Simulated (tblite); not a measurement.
# C6H13NSi: geometry relaxation (part 1 of 2)

- system: C6H13NSi, SMILES C=CCN1CCC[SiH2]1
- method: GFN2-xTB geometry optimisation, gas phase (tblite 0.8.0)

It belongs to a series of runs on one base structure; here: H on N replaced by allyl.

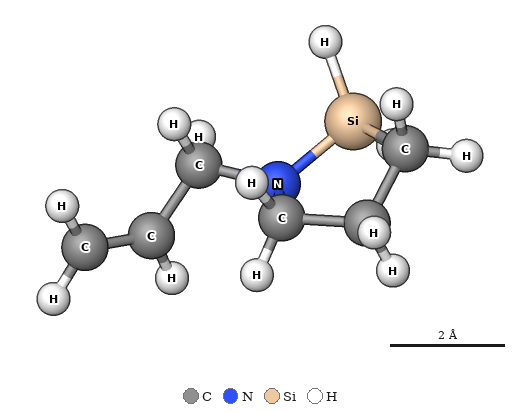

**Figure 1.** The starting structure (ball-and-stick view, seen at a tilt). Bond lengths as drawn: C–C 1.35 to 1.55 Å, C–H 1.07 to 1.10 Å, C–N 1.47 to 1.48 Å, C–Si 1.89 Å, H–Si 1.48 Å and N–Si 1.74 Å.

**Input file**
```
{"job": {"kind": "relax", "xc": "GFN2-xTB", "basis": "xTB"}, "charge": 0, "multiplicity": 1}
C      3.390600    -0.143200    -0.124000
C      2.256200    -0.865600    -0.210100
C      1.147100    -0.822600     0.799500
N     -0.151200    -0.514500     0.155300
C     -0.173700     0.840500    -0.415400
C     -1.632500     1.122900    -0.853900
C     -2.559500     0.598400     0.250200
Si    -1.666600    -0.937900     0.905300
H      3.556300     0.557300     0.689100
H      4.150100    -0.232200    -0.876100
H      2.131500    -1.563100    -1.032300
H      1.097600    -1.814700     1.267300
H      1.345200    -0.102200     1.611800
H      0.136400     1.590400     0.318100
H      0.485100     0.933700    -1.290500
H     -1.840300     0.599000    -1.780600
H     -1.792200     2.194500    -1.026500
H     -2.646400     1.328200     1.058200
H     -3.560200     0.381300    -0.126800
H     -2.157600    -2.205100     0.312600
H     -1.524900    -0.928000     2.378800
```

The first line tells a small driver script what to run in tblite; the rest is the geometry in Å.

Machine: 1 CPU thread, shared host.

Command:
```bash
OMP_NUM_THREADS=1 python <driver script> task.json out
```

**What the program printed**
```
step      E/eV     max force
  0    -656.15824    1.615
  1    -656.20314    1.470
  2    -656.23396    0.369
  3    -656.25203    0.333
  4    -656.26322    0.241
  5    -656.26897    0.188
  6    -656.27637    0.187
  7    -656.28161    0.204
  8    -656.28517    0.151
  9    -656.28778    0.141
 10    -656.29098    0.199
 11    -656.29460    0.242
 12    -656.29790    0.168
 13    -656.30033    0.102
 14    -656.30230    0.121
 15    -656.30418    0.128
 16    -656.30587    0.099
 17    -656.30712    0.072
 18    -656.30802    0.071
 19    -656.30886    0.069
 20    -656.30982    0.082
 21    -656.31097    0.089
 22    -656.31220    0.070
 23    -656.31330    0.079
 24    -656.31419    0.082
 25    -656.31506    0.077
 26    -656.31604    0.073
 27    -656.31705    0.081
 28    -656.31798    0.067
 29    -656.31880    0.069
 30    -656.31967    0.073
 31    -656.32070    0.079
 32    -656.32185    0.081
 33    -656.32293    0.075
 34    -656.32396    0.070
 35    -656.32497    0.088
 36    -656.32598    0.098
 37    -656.32692    0.072
 38    -656.32773    0.057
 39    -656.32843    0.057
 40    -656.32910    0.069
 41    -656.32977    0.055
 42    -656.33039    0.050
 43    -656.33089    0.047
 44    -656.33131    0.060
 45    -656.33178    0.059
 46    -656.33244    0.058
 47    -656.33321    0.064
 48    -656.33393    0.063
 49    -656.33456    0.054
 50    -656.33522    0.051
 51    -656.33598    0.061
 52    -656.33675    0.059
 53    -656.33735    0.062
 54    -656.33779    0.053
 55    -656.33822    0.044
 56    -656.33876    0.069
 57    -656.33935    0.059
 58    -656.33997    0.068
 59    -656.34079    0.070
 60    -656.34194    0.071
 61    -656.34324    0.082
 62    -656.34441    0.075
 63    -656.34528    0.064
 64    -656.34593    0.058
 65    -656.34653    0.068
 66    -656.34713    0.068
 67    -656.34769    0.048
 68    -656.34804    0.037
 69    -656.34831    0.040
 70    -656.34867    0.054
 71    -656.34899    0.053
 72    -656.34924    0.034
 73    -656.34940    0.026
 74    -656.34955    0.030
 75    -656.34970    0.030
 76    -656.34984    0.031
 77    -656.34997    0.030
 78    -656.35010    0.030
 79    -656.35028    0.044
 80    -656.35050    0.050
 81    -656.35074    0.040
 82    -656.35094    0.028
 83    -656.35109    0.027
 84    -656.35124    0.034
 85    -656.35142    0.038
 86    -656.35160    0.028
 87    -656.35175    0.034
 88    -656.35187    0.035
 89    -656.35197    0.026
 90    -656.35208    0.029
 91    -656.35219    0.021
 92    -656.35226    0.014
 93    -656.35229    0.014
 94    -656.35234    0.015
 95    -656.35238    0.017
 96    -656.35244    0.018
 97    -656.35249    0.017
 98    -656.35255    0.015
 99    -656.35262    0.019
100    -656.35269    0.019
101    -656.35278    0.021
102    -656.35289    0.025
103    -656.35304    0.029
104    -656.35320    0.030
105    -656.35336    0.030
106    -656.35353    0.031
107    -656.35371    0.032
108    -656.35390    0.034
109    -656.35407    0.034
110    -656.35425    0.027
111    -656.35442    0.031
112    -656.35460    0.032
113    -656.35477    0.025
114    -656.35489    0.023
115    -656.35499    0.021
116    -656.35510    0.029
117    -656.35525    0.033
118    -656.35540    0.034
119    -656.35555    0.026
120    -656.35569    0.026
121    -656.35580    0.032
122    -656.35595    0.024
123    -656.35610    0.020
124    -656.35622    0.020
125    -656.35633    0.023
126    -656.35644    0.028
127    -656.35655    0.019
128    -656.35663    0.020
129    -656.35669    0.019
130    -656.35674    0.019
131    -656.35679    0.014
132    -656.35684    0.012
133    -656.35687    0.008
```

**Trajectory as extended XYZ (Å, eV, eV/Å), 23 of the 134 frames kept, from step=0 to step=133**
```
21
Properties=species:S:1:pos:R:3:forces:R:3 step=0 energy=-656.15824
C     3.3906   -0.1432   -0.1240   -1.4740  -0.6540   0.0820
C     2.2562   -0.8656   -0.2101    1.3350   0.8560   0.2620
C     1.1471   -0.8226    0.7995   -0.5540  -0.0580  -0.4040
N    -0.1512   -0.5145    0.1553    0.7020   0.3640   0.4280
C    -0.1737    0.8405   -0.4154   -0.8310  -0.2460  -0.3500
C    -1.6325    1.1229   -0.8539    0.2170   0.0950   0.5150
C    -2.5595    0.5984    0.2502   -0.0210  -0.0880  -0.0030
Si   -1.6666   -0.9379    0.9053    0.5300  -0.1190  -0.2150
H     3.5563    0.5573    0.6891   -0.0170  -0.2100  -0.2540
H     4.1501   -0.2322   -0.8761    0.1450   0.0490   0.0090
H     2.1315   -1.5631   -1.0323   -0.1290   0.1460   0.1400
H     1.0976   -1.8147    1.2673   -0.2850   0.0730  -0.1210
H     1.3452   -0.1022    1.6118    0.1400   0.0070  -0.2810
H     0.1364    1.5904    0.3181    0.0780  -0.0030   0.1450
H     0.4851    0.9337   -1.2905    0.0450  -0.2350   0.2240
H    -1.8403    0.5990   -1.7806    0.0300  -0.1380  -0.1020
H    -1.7922    2.1945   -1.0265    0.1300  -0.1620   0.0070
H    -2.6464    1.3282    1.0582   -0.0910   0.0460  -0.1770
H    -3.5602    0.3813   -0.1268    0.1140   0.1950   0.0320
H    -2.1576   -2.2051    0.3126    0.1510   0.2220   0.2440
H    -1.5249   -0.9280    2.3788   -0.2160  -0.1390  -0.1850
21
Properties=species:S:1:pos:R:3:forces:R:3 step=6 energy=-656.27637
C     3.3677   -0.1446   -0.1288    0.1580   0.0930   0.0360
C     2.2639   -0.8586   -0.2028   -0.0860  -0.0830  -0.1070
C     1.1420   -0.8147    0.7843   -0.0480   0.0240  -0.0270
N    -0.1293   -0.4827    0.1750   -0.0100  -0.0630   0.0440
C    -0.1917    0.8421   -0.4147    0.0100  -0.0170  -0.0200
C    -1.6323    1.1135   -0.8397    0.0890   0.0270  -0.0030
C    -2.5535    0.5869    0.2582   -0.0230   0.1050  -0.0490
Si   -1.6253   -0.9370    0.8929   -0.1400   0.0260   0.0230
H     3.5508    0.5466    0.6779   -0.0360   0.0080   0.0190
H     4.1518   -0.2274   -0.8623   -0.0010   0.0010  -0.0160
H     2.1139   -1.5455   -1.0223   -0.0460  -0.0370  -0.0890
H     1.0444   -1.8040    1.2402   -0.0680  -0.0060   0.0050
H     1.3761   -0.0951    1.5796    0.1030   0.0630   0.0740
H     0.1354    1.5866    0.3215    0.0280   0.1420   0.0410
H     0.4870    0.8975   -1.2691    0.0770   0.0110  -0.0670
H    -1.8355    0.5860   -1.7720    0.0110  -0.0650   0.0060
H    -1.7739    2.1803   -1.0215   -0.0150   0.0140  -0.0110
H    -2.6577    1.3347    1.0431    0.0190   0.0120   0.0430
H    -3.5519    0.3997   -0.1265   -0.0120  -0.0540  -0.0120
H    -2.1300   -2.1917    0.3418    0.0770  -0.1170  -0.0140
H    -1.5608   -0.9558    2.3550   -0.0850  -0.0830   0.1240
21
Properties=species:S:1:pos:R:3:forces:R:3 step=12 energy=-656.29790
C     3.3646   -0.1501   -0.1332   -0.1490  -0.0670  -0.0370
C     2.2539   -0.8615   -0.2233    0.0490   0.0580   0.0100
C     1.1406   -0.8072    0.7795    0.0150  -0.0210   0.0660
N    -0.1385   -0.4595    0.2069    0.0020   0.0330  -0.0070
C    -0.1831    0.8522   -0.4105    0.0040   0.0620   0.0440
C    -1.6214    1.1179   -0.8422   -0.0300  -0.0210   0.0150
C    -2.5527    0.6017    0.2549    0.0290  -0.1050   0.0500
Si   -1.6413   -0.9347    0.9056    0.0350  -0.0040   0.0510
H     3.5319    0.5393    0.6780   -0.0090  -0.0120   0.0370
H     4.1547   -0.2207   -0.8603    0.0030  -0.0190  -0.0380
H     2.0948   -1.5406   -1.0485   -0.0100  -0.0100  -0.0440
H     1.0131   -1.7923    1.2362    0.0910  -0.0360   0.0230
H     1.4176   -0.0931    1.5718   -0.0090  -0.0060   0.0210
H     0.1437    1.6164    0.3111    0.0190   0.0470   0.0000
H     0.5074    0.8887   -1.2632   -0.0590  -0.0210   0.0450
H    -1.8203    0.5629   -1.7596    0.0080   0.0220  -0.0350
H    -1.7687    2.1818   -1.0366   -0.0120  -0.0210  -0.0550
H    -2.6571    1.3457    1.0464   -0.0130  -0.0200  -0.0580
H    -3.5481    0.3968   -0.1340    0.0380   0.0580   0.0130
H    -2.0785   -2.2245    0.3504    0.0590   0.0770   0.0110
H    -1.6216   -1.0022    2.3806   -0.0620   0.0060  -0.1130
21
Properties=species:S:1:pos:R:3:forces:R:3 step=18 energy=-656.30802
C     3.3502   -0.1549   -0.1442   -0.0220  -0.0340  -0.0130
C     2.2400   -0.8636   -0.2375    0.0300   0.0240   0.0360
C     1.1456   -0.8073    0.7879    0.0330   0.0060   0.0120
N    -0.1358   -0.4376    0.2375    0.0110   0.0330   0.0300
C    -0.1796    0.8685   -0.3942    0.0100  -0.0030  -0.0110
C    -1.6173    1.1150   -0.8422   -0.0040  -0.0040  -0.0080
C    -2.5474    0.5977    0.2538   -0.0230   0.0040  -0.0070
Si   -1.6381   -0.9321    0.9143    0.0040   0.0050  -0.0100
H     3.5149    0.5206    0.6806    0.0200  -0.0170  -0.0120
H     4.1440   -0.2224   -0.8682   -0.0160   0.0100  -0.0360
H     2.0768   -1.5350   -1.0709   -0.0460   0.0310   0.0450
H     1.0306   -1.7960    1.2440    0.0010   0.0220  -0.0180
H     1.4390   -0.0979    1.5795    0.0250  -0.0340  -0.0050
H     0.1522    1.6527    0.3065   -0.0440  -0.0510  -0.0060
H     0.5045    0.8833   -1.2503    0.0220   0.0130   0.0130
H    -1.8048    0.5543   -1.7597    0.0340  -0.0320   0.0120
H    -1.7765    2.1728   -1.0601   -0.0040   0.0030   0.0260
H    -2.6564    1.3462    1.0384    0.0160   0.0080   0.0130
H    -3.5420    0.4042   -0.1366   -0.0300  -0.0220  -0.0180
H    -2.0292   -2.2272    0.3502   -0.0030  -0.0050  -0.0460
H    -1.6797   -1.0242    2.3811   -0.0150   0.0430   0.0040
21
Properties=species:S:1:pos:R:3:forces:R:3 step=24 energy=-656.31419
C     3.3475   -0.1620   -0.1578    0.0350   0.0240  -0.0080
C     2.2317   -0.8601   -0.2369   -0.0460  -0.0030  -0.0260
C     1.1565   -0.8020    0.8047   -0.0110   0.0000   0.0000
N    -0.1283   -0.4168    0.2720    0.0050  -0.0270   0.0040
C    -0.1775    0.8770   -0.3832   -0.0010  -0.0090   0.0400
C    -1.6150    1.1065   -0.8440    0.0330  -0.0100  -0.0060
C    -2.5514    0.5922    0.2481    0.0230   0.0210  -0.0330
Si   -1.6372   -0.9300    0.9142   -0.0060  -0.0150  -0.0250
H     3.5225    0.4986    0.6774    0.0700  -0.0070  -0.0420
H     4.1255   -0.2197   -0.9000   -0.0140   0.0070   0.0000
H     2.0337   -1.5201   -1.0701    0.0040   0.0080  -0.0200
H     1.0425   -1.7971    1.2439   -0.0460   0.0050   0.0360
H     1.4742   -0.1092    1.5996   -0.0210   0.0070   0.0260
H     0.1378    1.6683    0.3119    0.0110   0.0440   0.0200
H     0.5138    0.8859   -1.2346   -0.0020   0.0150   0.0410
H    -1.7785    0.5315   -1.7569   -0.0320   0.0110  -0.0010
H    -1.7843    2.1626   -1.0656    0.0140  -0.0330  -0.0280
H    -2.6513    1.3444    1.0317   -0.0270  -0.0170  -0.0120
H    -3.5471    0.4011   -0.1441    0.0210  -0.0050   0.0040
H    -1.9946   -2.2231    0.3230   -0.0210  -0.0140  -0.0120
H    -1.7290   -1.0111    2.3768    0.0120  -0.0030   0.0420
21
Properties=species:S:1:pos:R:3:forces:R:3 step=30 energy=-656.31967
C     3.3462   -0.1670   -0.1774    0.0400   0.0160   0.0040
C     2.2203   -0.8518   -0.2365   -0.0020  -0.0230   0.0120
C     1.1623   -0.7991    0.8237   -0.0390   0.0100   0.0090
N    -0.1236   -0.4033    0.3037   -0.0330   0.0020  -0.0050
C    -0.1743    0.8852   -0.3592   -0.0210   0.0150  -0.0210
C    -1.6053    1.0955   -0.8474   -0.0260   0.0140   0.0090
C    -2.5498    0.5863    0.2376   -0.0130  -0.0180   0.0170
Si   -1.6390   -0.9346    0.9131   -0.0200   0.0000   0.0190
H     3.5675    0.4784    0.6573   -0.0100   0.0070   0.0210
H     4.1042   -0.2176   -0.9395   -0.0170  -0.0390  -0.0590
H     1.9971   -1.4967   -1.0755    0.0020   0.0150  -0.0180
H     1.0332   -1.7934    1.2600    0.0300  -0.0270   0.0050
H     1.4898   -0.1181    1.6240    0.0030   0.0400   0.0120
H     0.1231    1.6904    0.3292   -0.0180  -0.0020   0.0350
H     0.5280    0.8961   -1.1992    0.0430   0.0030  -0.0070
H    -1.7645    0.5125   -1.7564    0.0490  -0.0130   0.0100
H    -1.7802    2.1459   -1.0850    0.0100   0.0260  -0.0160
H    -2.6582    1.3375    1.0205   -0.0040   0.0030  -0.0100
H    -3.5440    0.3935   -0.1566    0.0130  -0.0110  -0.0300
H    -1.9812   -2.2232    0.2946   -0.0050   0.0340   0.0560
H    -1.7604   -0.9998    2.3790    0.0200  -0.0520  -0.0450
21
Properties=species:S:1:pos:R:3:forces:R:3 step=36 energy=-656.32598
C     3.3486   -0.1767   -0.2002   -0.0870  -0.0430  -0.0150
C     2.2074   -0.8415   -0.2312    0.0200   0.0450  -0.0010
C     1.1629   -0.7908    0.8472    0.0500   0.0080  -0.0110
N    -0.1249   -0.3857    0.3376    0.0280   0.0060  -0.0060
C    -0.1721    0.9012   -0.3311    0.0310   0.0050   0.0270
C    -1.5940    1.0908   -0.8514    0.0200  -0.0140  -0.0100
C    -2.5519    0.5824    0.2223   -0.0030  -0.0090   0.0010
Si   -1.6460   -0.9317    0.9148    0.0370   0.0000   0.0290
H     3.6161    0.4525    0.6342    0.0010  -0.0200  -0.0210
H     4.0625   -0.2366   -1.0055    0.0040   0.0020   0.0470
H     1.9577   -1.4569   -1.0861   -0.0400  -0.0130   0.0370
H     1.0372   -1.7898    1.2799    0.0210   0.0560  -0.0230
H     1.5011   -0.1122    1.6482   -0.0060  -0.0160  -0.0460
H     0.0948    1.7125    0.3640   -0.0020  -0.0210   0.0140
H     0.5573    0.9138   -1.1498   -0.0280   0.0310   0.0190
H    -1.7226    0.4849   -1.7494    0.0180  -0.0020  -0.0270
H    -1.7732    2.1346   -1.1166   -0.0060  -0.0060   0.0190
H    -2.6748    1.3327    1.0030   -0.0250   0.0290  -0.0190
H    -3.5362    0.3777   -0.1883   -0.0180   0.0130  -0.0190
H    -1.9733   -2.2180    0.2941   -0.0260  -0.0430  -0.0090
H    -1.7856   -1.0263    2.3742    0.0090  -0.0090   0.0140
21
Properties=species:S:1:pos:R:3:forces:R:3 step=42 energy=-656.33039
C     3.3414   -0.1894   -0.2281    0.0240  -0.0160  -0.0100
C     2.1875   -0.8282   -0.2352   -0.0180  -0.0180  -0.0110
C     1.1715   -0.7757    0.8650   -0.0080  -0.0030   0.0090
N    -0.1210   -0.3676    0.3728    0.0030  -0.0030   0.0060
C    -0.1684    0.9190   -0.2962   -0.0140  -0.0090   0.0170
C    -1.5784    1.0792   -0.8548    0.0060   0.0140   0.0100
C    -2.5539    0.5726    0.2059    0.0040   0.0130  -0.0340
Si   -1.6453   -0.9345    0.9212   -0.0240   0.0220  -0.0380
H     3.6562    0.4167    0.6059   -0.0350   0.0050   0.0080
H     4.0293   -0.2543   -1.0530    0.0440  -0.0070  -0.0130
H     1.8934   -1.4292   -1.0850    0.0000  -0.0110  -0.0260
H     1.0546   -1.7753    1.2930   -0.0090  -0.0090   0.0230
H     1.5231   -0.1031    1.6622    0.0120   0.0330  -0.0100
H     0.0674    1.7312    0.4085   -0.0140  -0.0010   0.0010
H     0.5788    0.9475   -1.0978   -0.0080   0.0110   0.0310
H    -1.6701    0.4602   -1.7498   -0.0070   0.0120   0.0200
H    -1.7687    2.1165   -1.1368   -0.0050   0.0030   0.0070
H    -2.6986    1.3366    0.9712    0.0090  -0.0340  -0.0090
H    -3.5304    0.3666   -0.2250    0.0130  -0.0340   0.0000
H    -1.9678   -2.2215    0.2901    0.0090   0.0100   0.0000
H    -1.8094   -1.0504    2.3758    0.0160   0.0210   0.0190
21
Properties=species:S:1:pos:R:3:forces:R:3 step=48 energy=-656.33393
C     3.3402   -0.2099   -0.2507    0.0030   0.0170   0.0200
C     2.1760   -0.8311   -0.2473   -0.0030  -0.0320  -0.0110
C     1.1775   -0.7657    0.8716   -0.0110   0.0160  -0.0350
N    -0.1198   -0.3597    0.3927   -0.0180   0.0070  -0.0230
C    -0.1713    0.9310   -0.2658    0.0000   0.0310  -0.0240
C    -1.5691    1.0798   -0.8549   -0.0070  -0.0110   0.0050
C    -2.5569    0.5634    0.1865   -0.0030  -0.0200   0.0300
Si   -1.6474   -0.9331    0.9214    0.0070  -0.0290   0.0160
H     3.6543    0.3935    0.5865    0.0120  -0.0120  -0.0050
H     4.0337   -0.2738   -1.0737   -0.0540  -0.0260   0.0200
H     1.8545   -1.4231   -1.0944    0.0340  -0.0150  -0.0010
H     1.0648   -1.7599    1.3152    0.0100   0.0250   0.0080
H     1.5389   -0.0776    1.6515    0.0280  -0.0090  -0.0050
H     0.0410    1.7391    0.4495   -0.0260   0.0260   0.0280
H     0.5909    0.9785   -1.0495    0.0410  -0.0010  -0.0210
H    -1.6384    0.4555   -1.7477    0.0100   0.0260  -0.0130
H    -1.7665    2.1148   -1.1418    0.0110  -0.0150   0.0070
H    -2.7161    1.3268    0.9476   -0.0410  -0.0110   0.0220
H    -3.5239    0.3404   -0.2566    0.0060   0.0020  -0.0030
H    -1.9679   -2.2207    0.2914    0.0150   0.0010  -0.0050
H    -1.8034   -1.0511    2.3782   -0.0120   0.0300  -0.0100
21
Properties=species:S:1:pos:R:3:forces:R:3 step=54 energy=-656.33779
C     3.3323   -0.2358   -0.2725    0.0030  -0.0050  -0.0060
C     2.1596   -0.8405   -0.2613    0.0230   0.0090   0.0040
C     1.1831   -0.7498    0.8744    0.0200  -0.0160   0.0080
N    -0.1182   -0.3410    0.4147    0.0100  -0.0020   0.0210
C    -0.1726    0.9555   -0.2317   -0.0110  -0.0020   0.0080
C    -1.5579    1.0787   -0.8522   -0.0120   0.0150  -0.0130
C    -2.5600    0.5469    0.1695   -0.0060  -0.0070  -0.0030
Si   -1.6441   -0.9352    0.9228    0.0200  -0.0030   0.0160
H     3.6623    0.3590    0.5642    0.0240  -0.0060  -0.0090
H     4.0136   -0.3106   -1.1027    0.0040  -0.0130  -0.0100
H     1.8216   -1.4221   -1.1092    0.0110  -0.0210   0.0350
H     1.0780   -1.7315    1.3445   -0.0250  -0.0250  -0.0140
H     1.5731   -0.0536    1.6339   -0.0180   0.0140  -0.0150
H    -0.0058    1.7608    0.5004    0.0170  -0.0010  -0.0140
H     0.6170    1.0192   -0.9889   -0.0320   0.0410   0.0080
H    -1.5947    0.4561   -1.7478   -0.0070  -0.0080  -0.0010
H    -1.7639    2.1083   -1.1468   -0.0180   0.0410   0.0130
H    -2.7550    1.3041    0.9288   -0.0050   0.0040  -0.0070
H    -3.5123    0.3071   -0.2955   -0.0060  -0.0030  -0.0170
H    -1.9504   -2.2222    0.2856    0.0260  -0.0110   0.0150
H    -1.8146   -1.0365    2.3796   -0.0170   0.0000  -0.0180
21
Properties=species:S:1:pos:R:3:forces:R:3 step=60 energy=-656.34194
C     3.3325   -0.2684   -0.3036   -0.0170  -0.0510  -0.0120
C     2.1493   -0.8509   -0.2673   -0.0080   0.0080   0.0290
C     1.1945   -0.7352    0.8840   -0.0400   0.0290   0.0200
N    -0.1121   -0.3123    0.4490    0.0090   0.0220  -0.0450
C    -0.1805    0.9904   -0.1878    0.0220  -0.0020   0.0160
C    -1.5509    1.0841   -0.8492    0.0230   0.0090   0.0430
C    -2.5668    0.5245    0.1448   -0.0060   0.0230  -0.0280
Si   -1.6357   -0.9362    0.9251   -0.0130   0.0520  -0.0460
H     3.6986    0.3129    0.5266    0.0110   0.0330  -0.0120
H     3.9876   -0.3612   -1.1513    0.0600  -0.0070  -0.0250
H     1.7875   -1.4335   -1.1030   -0.0120  -0.0160  -0.0150
H     1.0808   -1.7118    1.3664    0.0110   0.0520  -0.0080
H     1.6071   -0.0262    1.6184   -0.0150  -0.0450   0.0440
H    -0.0523    1.7934    0.5550   -0.0240  -0.0180  -0.0010
H     0.6289    1.0898   -0.9193   -0.0230  -0.0220  -0.0150
H    -1.5474    0.4577   -1.7443   -0.0040   0.0490   0.0150
H    -1.7724    2.1120   -1.1449   -0.0100  -0.0300   0.0060
H    -2.8041    1.2769    0.8976    0.0090  -0.0130  -0.0090
H    -3.4995    0.2664   -0.3504    0.0060  -0.0270   0.0030
H    -1.9010   -2.2319    0.2896    0.0220  -0.0260   0.0130
H    -1.8530   -1.0235    2.3744   -0.0020  -0.0180   0.0280
```

The GFN2-xTB geometry optimisation behind this (21 atoms in its input) took 1.8 s on one thread of Arm Neoverse N1, with a peak memory of 0.18 GiB. The machine was shared with other jobs, which can slow a run.
